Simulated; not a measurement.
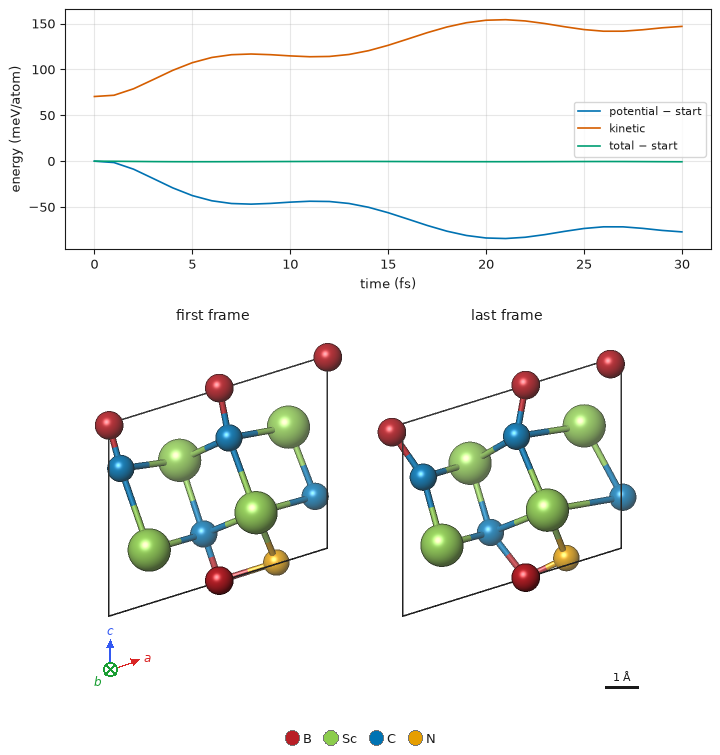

Molecular dynamics of a defect cell of composition Sc₄B₂C₄N (11 atoms in the cell), 30 fs long. The picture is a ball-and-stick view of the simulation cell, seen along the b axis. Bonds to atoms that aren't drawn are left out.

Level of theory: DFT, PAW plane waves, PBE. Set-up: plane-wave cutoff 420 eV; k-point mesh 2 × 4 × 3; Fermi-Dirac smearing 0.1 eV; constant energy (NVE); velocities drawn for 600 K; time step 1 fs.

Input file:
```yaml
crystal:
  lattice:
    - [0.000996, 7.013124, 0.000455]
    - [3.508169, 0.000498, 0.001123]
    - [1.752531, 1.753165, -5.628672]
  atoms:
    - { symbol: B, position: [0.002538, 0.007126, 0.990553] }
    - { symbol: B, position: [0.506269, 0.992262, 0.006215] }
    - { symbol: Sc, position: [0.185836, 0.35553, 0.278363] }
    - { symbol: Sc, position: [0.67448, 0.367991, 0.299365] }
    - { symbol: Sc, position: [0.324894, 0.667446, 0.695119] }
    - { symbol: Sc, position: [0.822339, 0.653564, 0.69158] }
    - { symbol: C, position: [0.055698, 0.133326, 0.747623] }
    - { symbol: C, position: [0.550178, 0.154992, 0.73162] }
    - { symbol: C, position: [0.435211, 0.841294, 0.273183] }
    - { symbol: C, position: [0.944634, 0.857699, 0.288738] }
    - { symbol: "N", position: [0.76717, 0.944376, 0.00791] }
kpoints:
  mp_grid: { grid: [2, 4, 3] }
magnetization:
  spin_polarized: false
scf:
  occupations: { method: fermi_dirac, width: 0.1 }
hamiltonian:
  pseudopotentials: { kind: paw }
  xc: pbe
basis:
  ecutwfc: 420
md:
  timestep: 1.0
  n_steps: 30
  ensemble: nve
  temperature: 600.0
  initial_velocities: maxwell_boltzmann
  seed: 932806
```

Launched with:
```bash
dft run input.yaml --threads 2 --pin off --max-ram 2560MiB --backend cpu --events-out ev --progress --plain --runs-dir out
```

How well is the energy conserved, and can the run be trusted?

The total energy stays between −0.64 and 0 meV per atom of its start. A straight-line fit has a slope that amounts to −0.19 meV per atom over 30 fs (0.2 % of the mean kinetic energy), and the ripple about it is 0.6 % of the kinetic energy's fluctuation. With a drift under 2 % and a ripple under 7 %, the integration is accurate. Over the second half the temperature averages 1232 K (spread ±61 K). It is well above the start because potential energy is released as heat. The potential energy in the second half lies on average 74.8 meV per atom below the first frame. The first frame is far from relaxed (forces up to 7.0 eV/Å), so much of the motion is the structure settling.

Limits of the set-up: the cell has an odd number of electrons but was run without spin polarisation; the k-point mesh is coarse for a cell with partly filled bands; the periodic images lie only 3.5 Å apart, so the values are limited by the cell's size.

The run behind this (11 atoms in its input) took 1.9 min of wall time on 2 threads (processor not recorded). The program was a development build.
